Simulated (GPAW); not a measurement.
# Property calculation, with input and output: GaH$_{2}$ClF (charge −1)

GaH$_{2}$ClF, charge −1, computed with PBE/dzp, RKS, scalar-relativistic datasets (GPAW 26.7.0).

The geometry comes from this level: GFN2-xTB.

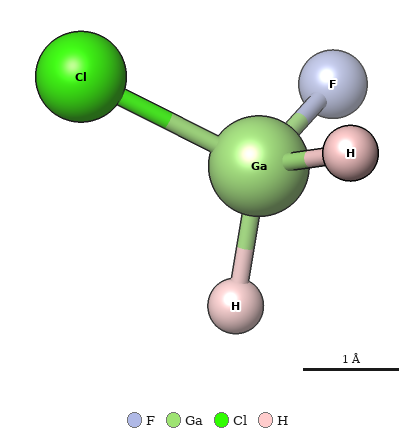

Fig. 1: The input geometry (ball-and-stick view, seen at a tilt). Sticks mark near contacts. Bond lengths as drawn: Cl–Ga 2.14 Å, F–Ga 1.80 Å and Ga–H 1.57 Å.

## The input (mol.py)
```python
from ase import Atoms
from gpaw import GPAW

atoms = Atoms("FGaClHH",
    positions=[[ -1.198110,   0.179830,   1.276450],
               [ -0.046750,   0.063610,  -0.096560],
               [  1.636830,  -1.117600,   0.501170],
               [ -0.809150,  -0.649500,  -1.262850],
               [  0.417180,   1.523660,  -0.418210]])
atoms.center(vacuum=5.5)

calc = GPAW(mode="lcao", basis="dzp", h=0.18, xc="PBE", charge=-1, maxiter=150, txt="-")
atoms.calc = calc

energy = atoms.get_potential_energy()
print(f"Energy = {energy:.5f} eV")
forces = atoms.get_forces()
print("Forces (eV/Ang)")
for symbol, f in zip(atoms.symbols, forces):
    print(f'{symbol:2} {f[0]:9.4f} {f[1]:9.4f} {f[2]:9.4f}')
homo, lumo = calc.get_homo_lumo()
print(f"HOMO: {homo:.3f} eV")
print(f"LUMO: {lumo:.3f} eV")
print(f"Gap                     {lumo - homo:.3f} eV")
```

Hardware: 1 thread of Intel Xeon @ 2.50GHz (Skylake/Cascade Lake), 189 GiB of memory available, shared host.

Launched with:
```bash
OMP_NUM_THREADS=1 python mol.py
```

## What the program printed
```
__  _  _
 | _ |_)|_||  |
 |__||  | ||/\| - 26.7.0

units:  Angstrom and eV
cores:  1
OpenMP: False

Versions:
  Python: 3.12.14
  ASE:    3.29.0
  Numpy:  2.5.5
  Scipy:  1.18.1
  Libxc:  7.0.0

Input parameters:
  mode=LCAO(),
  basis={'default': 'dzp'},
  charge=-1,
  h=0.18,
  maxiter=150,
  xc=XC(name='PBE')
         .---------------------------------.
        /|                                 |
       / |                                 |
      /  |                                 |
     /   |                                 |
    /    |                                 |
   /     |                                 |
  /      |                                 |
 *       |                                 |
 |       |                                 |
 |       |                                 |
 |       |         F                       |
 |       |             H                   |
 |       |           Ga  Cl                |
 |       |                                 |
 |       |         H                       |
 |       |                                 |
 |       .---------------------------------.
 |      /                                 /
 |     /                                 /
 |    /                                 /
 |   /                                 /
 |  /                                 /
 | /                                 /
 |/                                 /
 *---------------------------------*

Atoms  # Å, Bohr magnetons
|   | symbol |        x |        y |        z |    initial magnetic moments |
|---|--------|----------|----------|----------|-----------------------------|
| 0 |      F | 5.500000 | 6.797430 | 8.039300 | ( 0.0000,  0.0000,  0.0000) |
| 1 |     Ga | 6.651360 | 6.681210 | 6.666290 | ( 0.0000,  0.0000,  0.0000) |
| 2 |     Cl | 8.334940 | 5.500000 | 7.264020 | ( 0.0000,  0.0000,  0.0000) |
| 3 |      H | 5.888960 | 5.968100 | 5.500000 | ( 0.0000,  0.0000,  0.0000) |
| 4 |      H | 7.115290 | 8.141260 | 6.344640 | ( 0.0000,  0.0000,  0.0000) |

Unit cell  # Å
| periodic |         x |         y |         z |   lengths |    angles |
|----------|-----------|-----------|-----------|-----------|-----------|
|       no | 13.834940 |  0.000000 |  0.000000 | 13.834940 | 90.000000 |
|       no |  0.000000 | 13.641260 |  0.000000 | 13.641260 | 90.000000 |
|       no |  0.000000 |  0.000000 | 13.539300 | 13.539300 | 90.000000 |

Number of symmetries: 1
Symmetry operations  # r_c * U_cc + t_c -> r_c
|   | kind |            matrix            |
|---|------|------------------------------|
| 0 |  E   |  1, 0, 0,  0, 1, 0,  0, 0, 1 |

BZ-sampling:
  Number of BZ points: 1
  Number of IBZ points: 1

  Monkhorst-Pack size: [1, 1, 1]
  Monkhorst-Pack shift: [0, 0, 0]

K-points  # in reciprocal-cell coordinates
|   |                                coordinates |     weight |
|---|--------------------------------------------|------------|
| 0 | (  0.00000000,   0.00000000,   0.00000000) | 1.00000000 |

basis functions: 49
Spin-components: 1 (collinear spins)
Bands:           14
Projectors:      21
Spin-degeneracy: 2
Datatype:        <class 'float'>

  Storage: CPU
  Wave functions: 5_488 bytes (5_488 per core)

Parallelization:
  kpt:    1
  domain: 1
  band:   1

Density:
  Valence electrons: 19.0
  Components: 1
  Grid points: [76 76 76]
  Charge: -1.0  # |e|

Potential:
  Grid points: [76 76 76]

species:
  F:
    name:    Fluorine
    Z:       9.0
    valence: 7
    core:    2
    charge:  0.0  # [|e|]
    file:    F.PBE.gz
    compensation charges:
      type: gauss
      rc: 0.20  # [Å]
      lmax: 2
    cutoffs:
      filter: 1.14  # [Å]
      core: 0.74  # [Å]
    projectors
    | kind |    occ | energy [eV] | rcut [Å] |
    |------|--------|-------------|----------|
    |   2s |  2.000 |     -29.898 |    0.635 |
    |   2p |  5.000 |     -11.110 |    0.635 |
    |    s |        |      -2.687 |    0.635 |
    |    p |        |      16.102 |    0.635 |
    |    d |        |       0.000 |    0.635 |

    LCAO basis set for F:
      Name: dzp
      File: F.dzp.basis.gz
      Number of radial functions: 5
      Number of spherical harmonics: 13
        l=0, rc=3.8594 Bohr: 2s-sz confined orbital
        l=1, rc=4.8750 Bohr: 2p-sz confined orbital
        l=0, rc=2.0156 Bohr: 2s-dz split-valence wave
        l=1, rc=2.6094 Bohr: 2p-dz split-valence wave
        l=2, rc=4.8750 Bohr: d-type Gaussian polarization
      Number of RI-basis functions 0

  Ga:
    name:    Gallium
    Z:       31.0
    valence: 3
    core:    28
    charge:  0.0  # [|e|]
    file:    Ga.PBE.gz
    compensation charges:
      type: gauss
      rc: 0.37  # [Å]
      lmax: 2
    cutoffs:
      filter: 2.06  # [Å]
      core: 4.17  # [Å]
    projectors
    | kind |    occ | energy [eV] | rcut [Å] |
    |------|--------|-------------|----------|
    |   4s |  2.000 |      -8.945 |    1.164 |
    |   4p |  1.000 |      -2.580 |    1.164 |
    |    s |        |      18.266 |    1.164 |
    |    p |        |      24.631 |    1.164 |
    |    d |        |       0.000 |    1.164 |

    LCAO basis set for Ga:
      Name: dzp
      File: Ga.dzp.basis.gz
      Number of radial functions: 5
      Number of spherical harmonics: 13
        l=0, rc=7.2656 Bohr: 4s-sz confined orbital
        l=1, rc=10.3438 Bohr: 4p-sz confined orbital
        l=0, rc=4.1406 Bohr: 4s-dz split-valence wave
        l=1, rc=6.0938 Bohr: 4p-dz split-valence wave
        l=2, rc=10.3438 Bohr: d-type Gaussian polarization
      Number of RI-basis functions 0

  Cl:
    name:    Chlorine
    Z:       17.0
    valence: 7
    core:    10
    charge:  0.0  # [|e|]
    file:    Cl.PBE.gz
    compensation charges:
      type: gauss
      rc: 0.25  # [Å]
      lmax: 2
    cutoffs:
      filter: 1.40  # [Å]
      core: 1.49  # [Å]
    projectors
    | kind |    occ | energy [eV] | rcut [Å] |
    |------|--------|-------------|----------|
    |   3s |  2.000 |     -20.689 |    0.794 |
    |   3p |  5.000 |      -8.594 |    0.794 |
    |    s |        |       6.523 |    0.794 |
    |    p |        |      18.617 |    0.794 |
    |    d |        |       0.000 |    0.794 |

    LCAO basis set for Cl:
      Name: dzp
      File: Cl.dzp.basis.gz
      Number of radial functions: 5
      Number of spherical harmonics: 13
        l=0, rc=5.1719 Bohr: 3s-sz confined orbital
        l=1, rc=6.2656 Bohr: 3p-sz confined orbital
        l=0, rc=2.8281 Bohr: 3s-dz split-valence wave
        l=1, rc=3.5156 Bohr: 3p-dz split-valence wave
        l=2, rc=6.2656 Bohr: d-type Gaussian polarization
      Number of RI-basis functions 0

  H:
    name:    Hydrogen
    Z:       1.0
    valence: 1
    core:    0
    charge:  0.0  # [|e|]
    file:    H.PBE.gz
    compensation charges:
      type: gauss
      rc: 0.15  # [Å]
      lmax: 2
    cutoffs:
      filter: 0.85  # [Å]
      core: 0.53  # [Å]
    projectors
    | kind |    occ | energy [eV] | rcut [Å] |
    |------|--------|-------------|----------|
    |   1s |  1.000 |      -6.494 |    0.476 |
    |    s |        |      20.717 |    0.476 |
    |    p |        |       0.000 |    0.476 |

    LCAO basis set for H:
      Name: dzp
      File: H.dzp.basis.gz
      Number of radial functions: 3
      Number of spherical harmonics: 5
        l=0, rc=6.4219 Bohr: 1s-sz confined orbital
        l=0, rc=3.6094 Bohr: 1s-dz split-valence wave
        l=1, rc=6.4219 Bohr: p-type Gaussian polarization
      Number of RI-basis functions 0

Reference energy: -68178.682034  # eV

eigensolver:
  <gpaw.new.lcao.eigensolver.LCAOEigensolver object at 0x7ff584e68ef0>
density mixing:
  MSR1-Mixer
  Pratt-step length: 0.05
  Maximum mixing coefficient: 0.75
  Old densities: 10
  SVD Regularization: 0.005
  Good broyden scale: 1.0
  Trust region scale: 1.0
  Backstep threshold: 4.0
  History deletion threshold: 6.0
  Fourier metric: weight=20.0, sigma=0.015

occupation numbers:
  # Zero width

FastPoissonSolver using
    Stencil: 6*3+1=19 point O(h^6) finite-difference Laplacian
    FFT axes: []
    FST axes: [np.int64(0), np.int64(1), np.int64(2)]

xc functional:
  name: PBE with 2 nearest neighbor stencil
interpolation: tri-quintic # 5. degree polynomial

         .---------------------------------.
        /|                                 |
       / |                                 |
      /  |                                 |
     /   |                                 |
    /    |                                 |
   /     |                                 |
  /      |                                 |
 *       |                                 |
 |       |                                 |
 |       |                                 |
 |       |         F                       |
 |       |             H                   |
 |       |           Ga  Cl                |
 |       |                                 |
 |       |         H                       |
 |       |                                 |
 |       .---------------------------------.
 |      /                                 /
 |     /                                 /
 |    /                                 /
 |   /                                 /
 |  /                                 /
 | /                                 /
 |/                                 /
 *---------------------------------*

Atoms  # Å, Bohr magnetons
|   | symbol |        x |        y |        z |    initial magnetic moments |
|---|--------|----------|----------|----------|-----------------------------|
| 0 |      F | 5.500000 | 6.797430 | 8.039300 | ( 0.0000,  0.0000,  0.0000) |
| 1 |     Ga | 6.651360 | 6.681210 | 6.666290 | ( 0.0000,  0.0000,  0.0000) |
| 2 |     Cl | 8.334940 | 5.500000 | 7.264020 | ( 0.0000,  0.0000,  0.0000) |
| 3 |      H | 5.888960 | 5.968100 | 5.500000 | ( 0.0000,  0.0000,  0.0000) |
| 4 |      H | 7.115290 | 8.141260 | 6.344640 | ( 0.0000,  0.0000,  0.0000) |

Unit cell  # Å
| periodic |         x |         y |         z |   lengths |    angles |
|----------|-----------|-----------|-----------|-----------|-----------|
|       no | 13.834940 |  0.000000 |  0.000000 | 13.834940 | 90.000000 |
|       no |  0.000000 | 13.641260 |  0.000000 | 13.641260 | 90.000000 |
|       no |  0.000000 |  0.000000 | 13.539300 | 13.539300 | 90.000000 |

Number of symmetries: 1
Symmetry operations  # r_c * U_cc + t_c -> r_c
|   | kind |            matrix            |
|---|------|------------------------------|
| 0 |  E   |  1, 0, 0,  0, 1, 0,  0, 0, 1 |

BZ-sampling:
  Number of BZ points: 1
  Number of IBZ points: 1

  Monkhorst-Pack size: [1, 1, 1]
  Monkhorst-Pack shift: [0, 0, 0]

K-points  # in reciprocal-cell coordinates
|   |                                coordinates |     weight |
|---|--------------------------------------------|------------|
| 0 | (  0.00000000,   0.00000000,   0.00000000) | 1.00000000 |

basis functions: 49
Spin-components: 1 (collinear spins)
Bands:           14
Projectors:      21
Spin-degeneracy: 2
Datatype:        <class 'float'>

  Storage: CPU
  Wave functions: 5_488 bytes (5_488 per core)

Parallelization:
  kpt:    1
  domain: 1
  band:   1

Density:
  Valence electrons: 19.0
  Components: 1
  Grid points: [76 76 76]
  Charge: -1.0  # |e|

Potential:
  Grid points: [76 76 76]

species:
  F:
    name:    Fluorine
    Z:       9.0
    valence: 7
    core:    2
    charge:  0.0  # [|e|]
    file:    F.PBE.gz
    compensation charges:
      type: gauss
      rc: 0.20  # [Å]
      lmax: 2
    cutoffs:
      filter: 1.14  # [Å]
      core: 0.74  # [Å]
    projectors
    | kind |    occ | energy [eV] | rcut [Å] |
    |------|--------|-------------|----------|
    |   2s |  2.000 |     -29.898 |    0.635 |
    |   2p |  5.000 |     -11.110 |    0.635 |
    |    s |        |      -2.687 |    0.635 |
    |    p |        |      16.102 |    0.635 |
    |    d |        |       0.000 |    0.635 |

    LCAO basis set for F:
      Name: dzp
      File: F.dzp.basis.gz
      Number of radial functions: 5
      Number of spherical harmonics: 13
        l=0, rc=3.8594 Bohr: 2s-sz confined orbital
        l=1, rc=4.8750 Bohr: 2p-sz confined orbital
        l=0, rc=2.0156 Bohr: 2s-dz split-valence wave
        l=1, rc=2.6094 Bohr: 2p-dz split-valence wave
        l=2, rc=4.8750 Bohr: d-type Gaussian polarization
      Number of RI-basis functions 0

  Ga:
    name:    Gallium
    Z:       31.0
    valence: 3
    core:    28
    charge:  0.0  # [|e|]
    file:    Ga.PBE.gz
    compensation charges:
      type: gauss
      rc: 0.37  # [Å]
      lmax: 2
    cutoffs:
      filter: 2.06  # [Å]
      core: 4.17  # [Å]
    projectors
    | kind |    occ | energy [eV] | rcut [Å] |
    |------|--------|-------------|----------|
    |   4s |  2.000 |      -8.945 |    1.164 |
    |   4p |  1.000 |      -2.580 |    1.164 |
    |    s |        |      18.266 |    1.164 |
    |    p |        |      24.631 |    1.164 |
    |    d |        |       0.000 |    1.164 |

    LCAO basis set for Ga:
      Name: dzp
      File: Ga.dzp.basis.gz
      Number of radial functions: 5
      Number of spherical harmonics: 13
        l=0, rc=7.2656 Bohr: 4s-sz confined orbital
        l=1, rc=10.3438 Bohr: 4p-sz confined orbital
        l=0, rc=4.1406 Bohr: 4s-dz split-valence wave
        l=1, rc=6.0938 Bohr: 4p-dz split-valence wave
        l=2, rc=10.3438 Bohr: d-type Gaussian polarization
      Number of RI-basis functions 0

  Cl:
    name:    Chlorine
    Z:       17.0
    valence: 7
    core:    10
    charge:  0.0  # [|e|]
    file:    Cl.PBE.gz
    compensation charges:
      type: gauss
      rc: 0.25  # [Å]
      lmax: 2
    cutoffs:
      filter: 1.40  # [Å]
      core: 1.49  # [Å]
    projectors
    | kind |    occ | energy [eV] | rcut [Å] |
    |------|--------|-------------|----------|
    |   3s |  2.000 |     -20.689 |    0.794 |
    |   3p |  5.000 |      -8.594 |    0.794 |
    |    s |        |       6.523 |    0.794 |
    |    p |        |      18.617 |    0.794 |
    |    d |        |       0.000 |    0.794 |

    LCAO basis set for Cl:
      Name: dzp
      File: Cl.dzp.basis.gz
      Number of radial functions: 5
      Number of spherical harmonics: 13
        l=0, rc=5.1719 Bohr: 3s-sz confined orbital
        l=1, rc=6.2656 Bohr: 3p-sz confined orbital
        l=0, rc=2.8281 Bohr: 3s-dz split-valence wave
        l=1, rc=3.5156 Bohr: 3p-dz split-valence wave
        l=2, rc=6.2656 Bohr: d-type Gaussian polarization
      Number of RI-basis functions 0

  H:
    name:    Hydrogen
    Z:       1.0
    valence: 1
    core:    0
    charge:  0.0  # [|e|]
    file:    H.PBE.gz
    compensation charges:
      type: gauss
      rc: 0.15  # [Å]
      lmax: 2
    cutoffs:
      filter: 0.85  # [Å]
      core: 0.53  # [Å]
    projectors
    | kind |    occ | energy [eV] | rcut [Å] |
    |------|--------|-------------|----------|
    |   1s |  1.000 |      -6.494 |    0.476 |
    |    s |        |      20.717 |    0.476 |
    |    p |        |       0.000 |    0.476 |

    LCAO basis set for H:
      Name: dzp
      File: H.dzp.basis.gz
      Number of radial functions: 3
      Number of spherical harmonics: 5
        l=0, rc=6.4219 Bohr: 1s-sz confined orbital
        l=0, rc=3.6094 Bohr: 1s-dz split-valence wave
        l=1, rc=6.4219 Bohr: p-type Gaussian polarization
      Number of RI-basis functions 0

Reference energy: -68178.682034  # eV

eigensolver:
  <gpaw.new.lcao.eigensolver.LCAOEigensolver object at 0x7ff582d93c50>
density mixing:
  MSR1-Mixer
  Pratt-step length: 0.05
  Maximum mixing coefficient: 0.75
  Old densities: 10
  SVD Regularization: 0.005
  Good broyden scale: 1.0
  Trust region scale: 1.0
  Backstep threshold: 4.0
  History deletion threshold: 6.0
  Fourier metric: weight=20.0, sigma=0.015

occupation numbers:
  # Zero width

FastPoissonSolver using
    Stencil: 6*3+1=19 point O(h^6) finite-difference Laplacian
    FFT axes: []
    FST axes: [np.int64(0), np.int64(1), np.int64(2)]

xc functional:
  name: PBE with 2 nearest neighbor stencil
interpolation: tri-quintic # 5. degree polynomial

Initialization done in: 33.712 s

convergence criteria:
- Maximum [total energy] change in last 3 cyles: 0.0005 eV / valence electron
- Maximum integral of absolute [dens]ity change: 0.0001 electrons / valence electron
- Maximum integral of absolute [eigenst]ate change: 4e-08 eV^2 / valence electron
maximum number of iterations: 150

SCF iterations
|iter     |     time |      energy | eigst |  dens |
|---------|----------|-------------|-------|-------|
|iter:   1| 00:00:34 |  -17.868390 |      c|       |
|iter:   2| 00:00:39 |  -17.751099 |      c| -0.97 |
|iter:   3| 00:00:42 |  -17.173607 |      c| -1.01 |
|iter:   4| 00:00:45 |  -17.166208 |      c| -1.69 |
|iter:   5| 00:00:48 |  -17.165714c|      c| -2.21 |
|iter:   6| 00:00:51 |  -17.165670c|      c| -2.98 |
|iter:   7| 00:00:54 |  -17.165666c|      c| -3.35 |
|iter:   8| 00:00:57 |  -17.165666c|      c| -3.84 |
|iter:   9| 00:01:01 |  -17.165666c|      c| -4.72c|

Converged in 9 steps
SCF loop duration: 26.571 s (2.952 s/step)
Energy contributions relative to reference atoms: (reference = -68178.682034)

Energy contributions:
  Kinetic:          67.857661
  Coulomb:         -57.178933
  Zero:              0.446556
  External:          0.000000
  Xc:              -28.290951
  Entropy:           0.000000
  Spinorbit:         0.000000
  ----------------------------
  Free energy:     -17.165666
  Extrapolated:    -17.165666

dipole moment: (-6.774084, -6.426014, -7.137434)  # |e|*Ang

Fermi level: 2.487
Eigenvalues  # (at kpt = [0.000, 0.000, 0.000])
| band index |      eig [eV] | occ [0-2] |
|------------|---------------|-----------|
|          0 |       -21.115 |     2.000 |
|        ... |               |           |
|          2 |        -5.870 |     2.000 |
|          3 |        -3.130 |     2.000 |
|          4 |        -2.886 |     2.000 |
|          5 |        -2.877 |     2.000 |
|          6 |        -1.848 |     2.000 |
|          7 |        -1.767 |     2.000 |
|          8 |        -1.622 |     2.000 |
|          9 |        -0.759 |     2.000 |
|         10 |         5.734 |     0.000 |
|         11 |         5.939 |     0.000 |
|         12 |         7.244 |     0.000 |
|         13 |         8.031 |     0.000 |

Gap: 6.494 eV
Transition (v -> c):
  (s=0, k=0, n=9, [0.00, 0.00, 0.00]) -> (s=0, k=0, n=10, [0.00, 0.00, 0.00])
No difference between direct/indirect transitions
vacuum-level: 0.000  # V
Energy = -17.16567 eV

Forces  # eV/Ang
|        x |        y |        z |
|----------|----------|----------|
| -1.70740 |  0.07563 |  2.27707 |  # F    0
| -0.13203 |  0.79176 | -1.81255 |  # Ga   1
|  1.95244 | -1.36772 |  0.77245 |  # Cl   2
| -0.54057 | -0.63237 | -0.94477 |  # H    3
|  0.46955 |  1.14106 | -0.26233 |  # H    4

Force computation time: 0.654  # s
Forces (eV/Ang)
F    -1.7074    0.0756    2.2771
Ga   -0.1320    0.7918   -1.8125
Cl    1.9524   -1.3677    0.7724
H    -0.5406   -0.6324   -0.9448
H     0.4695    1.1411   -0.2623
HOMO: -0.759 eV
LUMO: 5.734 eV
Gap                     6.494 eV
```

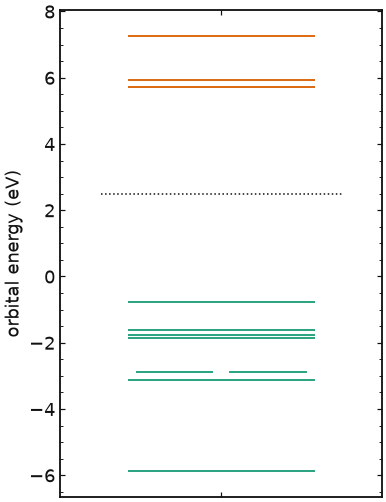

Fig. 2: Orbital energies near the frontier; the dotted line parts filled from empty levels, and levels within 0.02 eV of each other stand side by side. Highest filled −0.76 eV, lowest empty 5.73 eV, 6.49 eV apart.

## Key numbers

- outcome: converged
- energy relative to the program's reference atoms: −17.1657 eV
- basis functions: 49
- largest force: 2.847 eV/Å
- HOMO: −0.76 eV
- LUMO: 5.73 eV
- wall time: 64 s
- peak memory: 1.1 GiB
